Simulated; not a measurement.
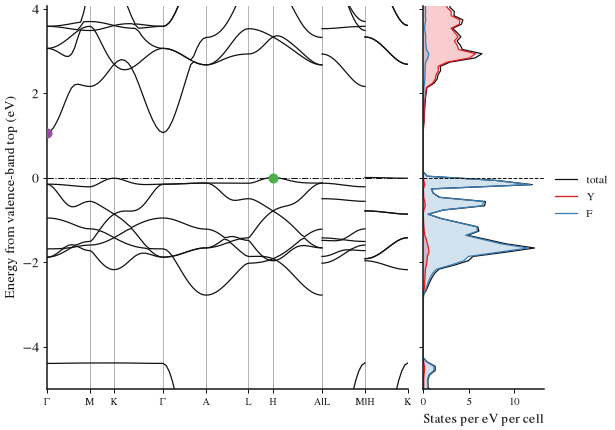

Band structure and density of states of YF₃, space group P6/mmm (No. 191), 4 atoms in the cell. Computed with an electronic-structure code: DFT PBE, scalar-relativistic, plane waves, PAW, no spin polarisation, 6×6×8 k mesh, Gaussian smearing of 0.02 eV. Energies are counted from the top of the valence band. The partial curves are projected on Löwdin-orthogonalised atomic shells.

The bands leave a gap. The gap along this path is 1.06 eV and indirect, from the valence-band top at H to the conduction-band bottom at Γ; the smallest direct gap is 1.22 eV, at Γ. The top valence level at H is a single band, not degenerate (spin aside). The top valence band spans 0.2 eV and the lowest conduction band 2.3 eV; the flat valence band points to heavy, poorly mobile holes. The direct gaps are 2.70 eV at K, 2.80 eV at A and 1.22 eV at Γ.

The structure is an invented one, so it need not be a known or stable phase.

Cost: the PBE single point behind this (4 atoms in its input) took 28 s (wall time) on one thread of Intel Xeon Platinum 8488C (Sapphire Rapids), with a peak memory of 0.45 GiB. The host was shared with other jobs. The program was a development build.
